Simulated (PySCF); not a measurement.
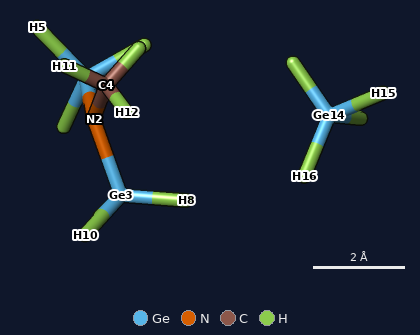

The structure (stick view, seen at a tilt; atoms are numbered from 1 in the order of the input). Sticks mark near contacts.

# Excited-state calculation of CH13Ge3N

The run: excited-state calculation of CH13Ge3N. Method and program: TDDFT CAM-B3LYP/def2-SVP, vertical, gas phase, core orbitals frozen in the response (PySCF 2.14.0).

The geometry comes from this level: GFN2-xTB, MD frame.

Input file
```
{"job": {"kind": "uv", "xc": "CAM-B3LYP", "basis": "def2-SVP", "nstates": 4, "ntriplets": 0}, "charge": 0, "multiplicity": 1, "parts": [{"atoms": "0-12", "charge": 0, "multiplicity": 1}, {"atoms": "13-17", "charge": 0, "multiplicity": 1}]}
Ge     0.112800    -0.613033    -2.812619
N     -0.921241     0.622867    -1.946501
Ge    -1.961284     0.057411    -0.588209
C     -0.448880     1.975258    -1.876994
H      0.390747    -0.065492    -4.262232
H      1.454768    -0.722039    -2.141594
H     -0.815227    -1.790664    -2.844727
H     -1.346493     0.224486     0.724257
H     -2.261501    -1.377446    -0.982519
H     -3.350912     0.840586    -0.637065
H     -0.715273     2.608054    -2.791439
H     -0.890495     2.577064    -1.058708
H      0.657612     1.944273    -1.726170
Ge     2.023132     0.112627     2.356237
H      2.860669     1.028808     3.255445
H      0.508784     0.242598     2.660413
H      2.640074    -1.122276     2.763102
H      2.565904     0.378227     1.076912
```

The first line tells a small driver script what to run in PySCF; the rest is the geometry in Å.

Run as:
```bash
OMP_NUM_THREADS=1 python <driver script> task.json out
```

The program's output
```
coarse grid: 64688 points
cycle   1  E = -6330.9881495300  dE = -1.770e+00  |g| = 7.249e-01  |ddm| = 3.905e+00
cycle   2  E = -6330.9643225613  dE =  2.383e-02  |g| = 8.151e-01  |ddm| = 1.021e+00
cycle   3  E = -6331.0578766808  dE = -9.355e-02  |g| = 9.674e-02  |ddm| = 6.083e-01
cycle   4  E = -6331.0597212842  dE = -1.845e-03  |g| = 3.063e-02  |ddm| = 1.074e-01
cycle   5  E = -6331.0598984174  dE = -1.771e-04  |g| = 2.894e-03  |ddm| = 2.930e-02
cycle   6  E = -6331.0599009131  dE = -2.496e-06  |g| = 6.731e-04  |ddm| = 4.728e-03
final grid: 131152 points
cycle   7  E = -6331.0598447787  dE = -7.393e-08  |g| = 5.564e-04  |ddm| = 1.512e-03
cycle   8  E = -6331.0598447906  dE = -1.189e-08  |g| = 5.252e-04  |ddm| = 9.718e-04
cycle   9  E = -6331.0598448571  dE = -6.650e-08  |g| = 5.702e-05  |ddm| = 4.683e-04
cycle  10  E = -6331.0598448578  dE = -7.403e-10  |g| = 1.457e-05  |ddm| = 6.161e-05
```

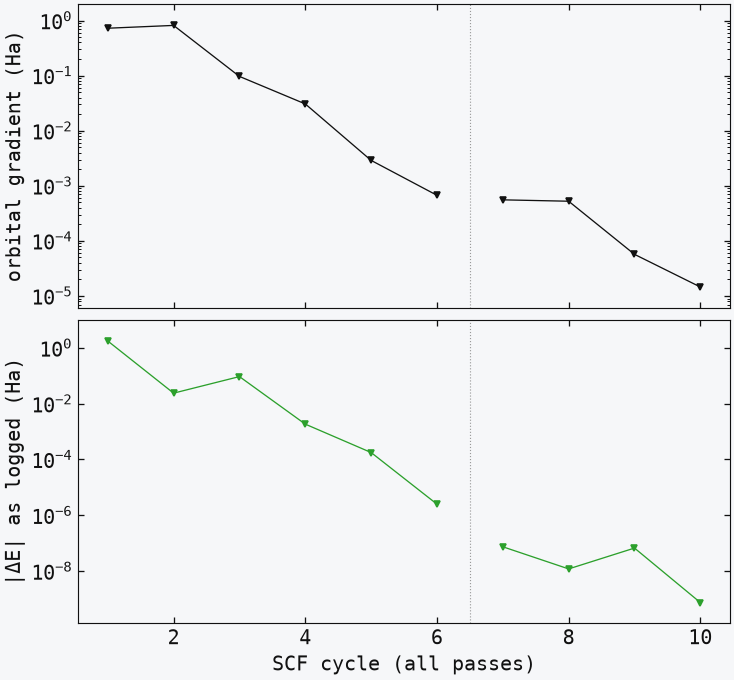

Convergence of the self-consistent field: orbital gradient and size of the energy change against the SCF cycle. The dotted line marks the change from a coarse to the final integration grid. The first 6 cycles use a coarse grid, the final grid takes over at cycle 7, and the field converges after 10 cycles in all.

```
converged SCF energy = -6331.0598448578

Static polarisability (au): isotropic 99.740, principal 93.398 100.933 104.890

Singlet excitations
state   eV       nm        f      main configurations
  1   5.6457    219.6   0.00065   H->L 0.96
  2   6.5566    189.1   0.00689   H->L+1 0.74, H->L+4 0.16
  3   7.1435    173.6   0.01921   H->L+5 0.38, H->L+3 0.23, H->L+6 0.16
  4   7.3456    168.8   0.08115   H->L+6 0.27, H->L+4 0.26, H->L+5 0.19
```

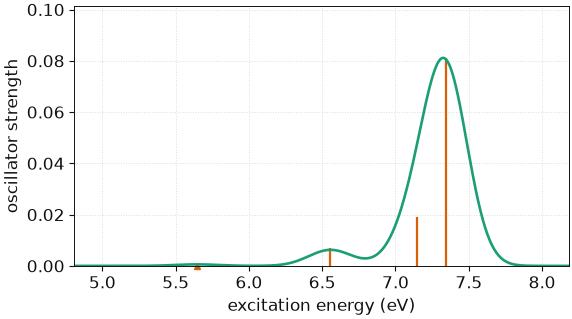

Computed excitations as sticks (degenerate states added up, dark ones marked on the axis), with a Gaussian envelope of 0.35 eV full width at half maximum, scaled to the tallest. Of the 4 states the lowest lies at 5.65 eV (f = 0.001); the strongest line is at 7.35 eV, or 169 nm (f = 0.081).

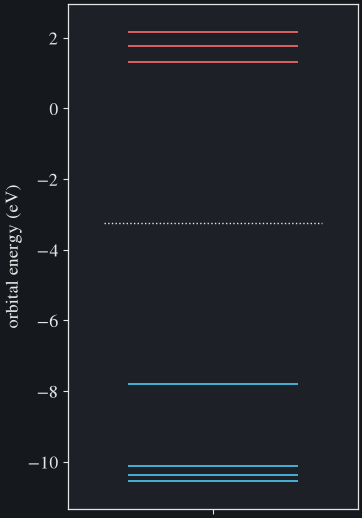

Orbital energies near the frontier; the dotted line parts filled from empty levels, and levels within 0.02 eV of each other stand side by side. Highest filled −7.79 eV, lowest empty 1.30 eV, 9.09 eV apart.

Summary

```tsv
quantity	value
outcome	converged
total energy	−6331.059845 hartree
HOMO	−7.79 eV
LUMO	1.30 eV
dipole moment	0.34 D
mean polarisability	99.74 a.u.
lowest excitation	5.65 eV
hardware	1 CPU thread, shared host
wall time	35 s
peak memory	1.1 GiB
```

Spin–orbit coupling is left out, which matters for the heavy atoms.

Hardware used: one thread of Arm Neoverse V2. The machine was shared with other jobs.
